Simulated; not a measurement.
WH$_{2}$Cl$_{4}$F: several calculations on one system

## 1. Relaxation

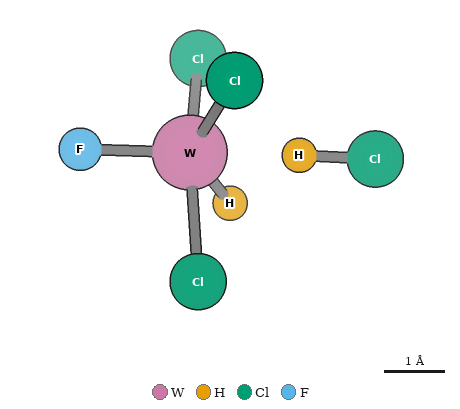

WH₂Cl₄F (multiplicity 2), before the relaxation. The picture is a ball-and-stick view, seen at a tilt.

The run was meant to prepare an end point of a later path (reaction) calculation, from a guessed geometry; whether the relaxed structure still is that end point isn't judged here.

Computed with UHF/def2-SVP.

The input:
```yaml
crystal:
  periodic: [false, false, false]
  atoms:
    - { symbol: W, position_ang: [-0.000154, -0.52673, 0.184832] }
    - { symbol: H, position_ang: [0.001204, 1.299165, 0.436725] }
    - { symbol: Cl, position_ang: [2.2584, -0.434965, 0.723866] }
    - { symbol: Cl, position_ang: [-0.000492, 2.56015, 0.66329] }
    - { symbol: Cl, position_ang: [-2.258668, -0.43501, 0.723879] }
    - { symbol: F, position_ang: [0.000134, -2.350757, -0.081356] }
    - { symbol: Cl, position_ang: [-0.000162, 0.419101, -1.908367] }
    - { symbol: H, position_ang: [-0.000262, 0.009046, 1.767131] }
magnetization:
  spin_polarized: true
  initial_magnetization: 1
basis:
  gaussian: { orbitals: def2-SVP }
hamiltonian:
  xc: hf
relax:
  f_tol: 0.03
  max_steps: 50
output:
  orbitals: {}
```

Command:
```bash
dft run input.yaml --threads 4 --pin off --max-ram 5120MiB --backend cpu --events-out ev --progress --plain --runs-dir out
```

> What does the optimiser find from here?

The atom that moves furthest after the best rigid fit is H2 (1.88 Å). Largest moves by element: H 1.88 Å, Cl 0.66 Å, F 0.59 Å, W 0.55 Å. Near-neighbour distances that change, for instance: W1–H2 1.843 → 4.194 Å, W1–Cl4 3.124 → 4.173 Å, W1–F6 1.843 → 1.815 Å, W1–H8 1.671 → 1.656 Å. Bond angles that change, for instance: Cl7–W1–H8 137.0° → 119.7°, F6–W1–Cl7 106.0° → 122.1°, Cl3–W1–Cl7 101.3° → 90.7°. The energy falls by 189.4 kJ/mol in 13 geometry steps. Largest force component: 3.5 eV/Å at the start, 0.0092 eV/Å at the end.

Final geometry:

```xyz
8

W    -0.0009   -1.0775    0.2308
H     0.0056    3.1029   -0.1069
Cl    2.2749   -0.7264    0.5080
Cl    0.0003    2.9909    1.1613
Cl   -2.2773   -0.7293    0.5072
F     0.0002   -2.8910    0.1483
Cl   -0.0014    0.2316   -1.6628
H    -0.0015   -0.3611    1.7240
```

After the run, drawn alike:

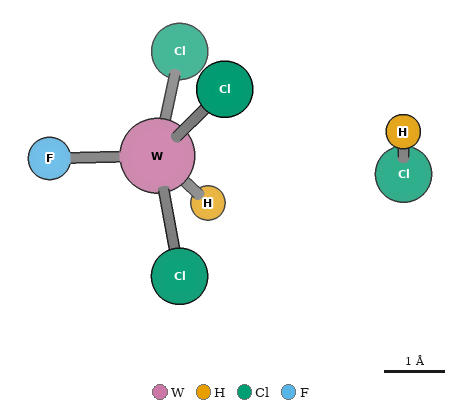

Limits of the set-up: Hartree-Fock leaves out electron correlation.

## 2. Relaxation

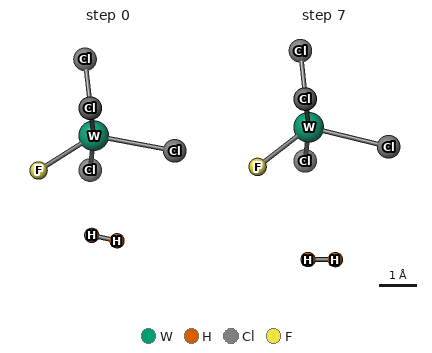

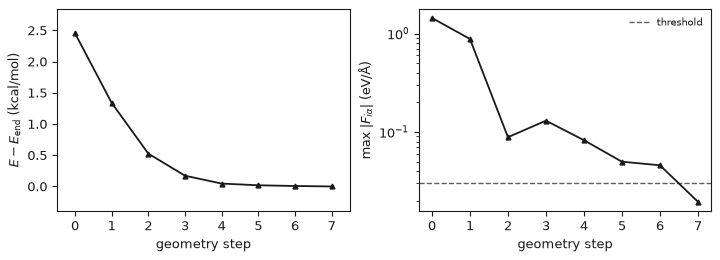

First and last geometry of a relaxation of WH$_{2}$Cl$_{4}$F (multiplicity 2), with the history of the run. The picture is a ball-and-stick view, seen from a free direction.

The run was meant to prepare an end point of a later path (reaction) calculation, from a guessed geometry; whether the relaxed structure still is that end point isn't judged here.

These are results of UHF/def2-SVP, not measurements. Set-up: collinear spin; force threshold 0.03 eV/Å; at most 50 steps.

> What do the curves and the structures tell?

It converged. After 7 geometry steps the energy has fallen by 2.45 kcal/mol. The largest force component goes from 1.4 to 0.02 eV/Å. The atom that moves furthest after the best rigid fit is an H atom (0.71 Å). Largest moves by element: H 0.71 Å, Cl 0.27 Å, W 0.25 Å, F 0.14 Å. Some distances before and after: H–W 2.927 → 3.882 Å, H–H 0.711 → 0.747 Å, Cl–W 2.254 → 2.258 Å, F–W 1.822 → 1.818 Å. Bond angles that change, for instance: Cl–W–F 134.5° → 125.6°, F–W–Cl 118.1° → 124.0°, Cl–W–Cl 107.4° → 110.4°. Cost: 36 s on 4 threads of Intel(R) Xeon(R) 6975P-C (Granite Rapids), on a shared host, peak memory 0.58 GiB.

```csv
step,"E − E(0), kcal/mol","largest force component, eV/Å"
0,0.00,1.4407
1,-1.11,0.8811
2,-1.93,0.0885
3,-2.28,0.1303
4,-2.41,0.0825
5,-2.44,0.0499
6,-2.45,0.0459
7,-2.45,0.0195
```

Limits of the set-up: the start holds two separate molecules, 2.4 Å apart at their closest, whose relative position is a soft coordinate and is computed without a dispersion correction; Hartree-Fock leaves out electron correlation.

## 3. Path

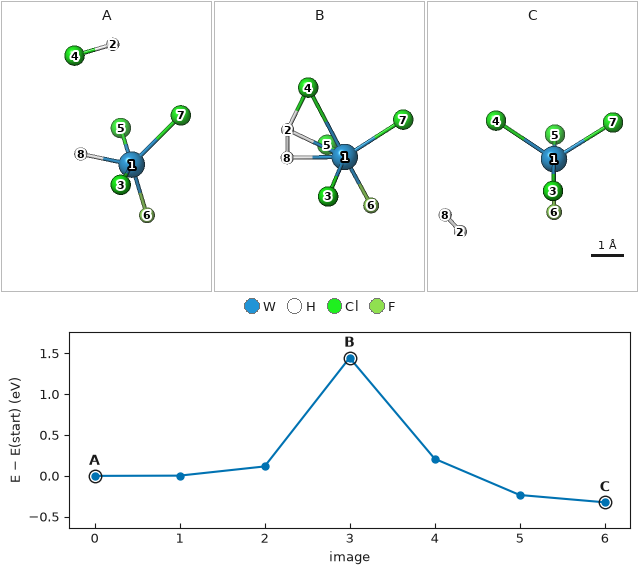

A search for the minimum-energy path of WH₂Cl₄F (multiplicity 2), made up at the start of WHCl₃F and HCl by the nudged elastic band. Images are numbered from 0 (start) to 6 (end). Frames A to C are images 0, 3, 6. A ball-and-stick model, seen from a free direction.

Level of theory: UHF/def2-SVP. Run with 5 movable images; climbing image; force threshold 0.05 eV/Å; iteration limit 60; starting path through a guess of the saddle point.

What happens along the path, and what is the barrier?

Answer. Breaking: H2–Cl4 (1.27 → 1.58 at the top → 3.98 Å), W1–H8 (1.66 → 1.82 at the top → 3.95 Å). Forming: H2–H8 (3.92 → 0.95 at the top → 0.75 Å), W1–Cl4 (4.17 → 2.64 at the top → 2.26 Å). The energy climbs by 1.45 eV to image 3 and then falls by 1.77 eV, so the end point sits at −0.32 eV. The band converged in 22 iterations. The largest component of the band force went from 160 to 0.049 eV/Å. The climbing image converged on the top of the path. Its vibrational analysis gives one imaginary mode (1111i cm⁻¹), as a transition state must have.

Limits of the set-up: the start holds two separate molecules, 3.3 Å apart at their closest, whose relative position is a soft coordinate and is computed without a dispersion correction; Hartree-Fock leaves out electron correlation.
